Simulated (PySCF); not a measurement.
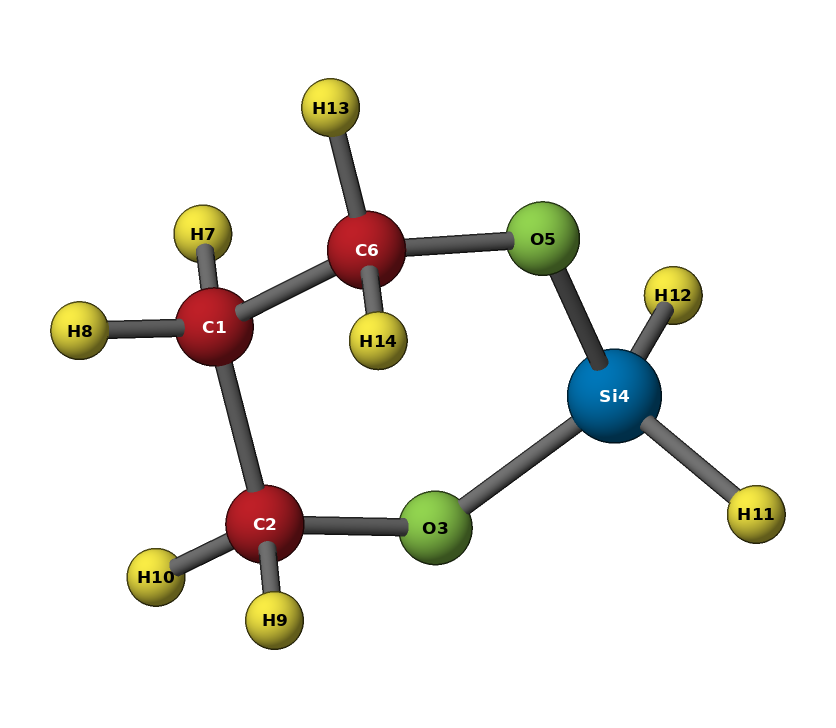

The questions are on isotropic NMR shieldings of the C atoms. Computed geometry: GFN2-xTB optimisation. No frequency run is at hand to confirm it as a minimum. Properties computed with GIAO PBE0/pcSseg-1 NMR shielding, non-relativistic, gas phase (PySCF 2.14.0).

Give the isotropic NMR shieldings of the C atoms atom by atom.

```json
{"atom": "C1", "σ (ppm)": "150.2"}
{"atom": "C2", "σ (ppm)": "119.8"}
{"atom": "C6", "σ (ppm)": "119.9"}
```

The geometry is semi-empirical. Around Si such bond lengths and angles can be off by a tenth of an ångström or more and by several degrees, and values that hang on the shape move with them.

The PBE0/pcSseg-1 NMR shielding run behind this (14 atoms in its input) took 14 s on one thread (processor not recorded).
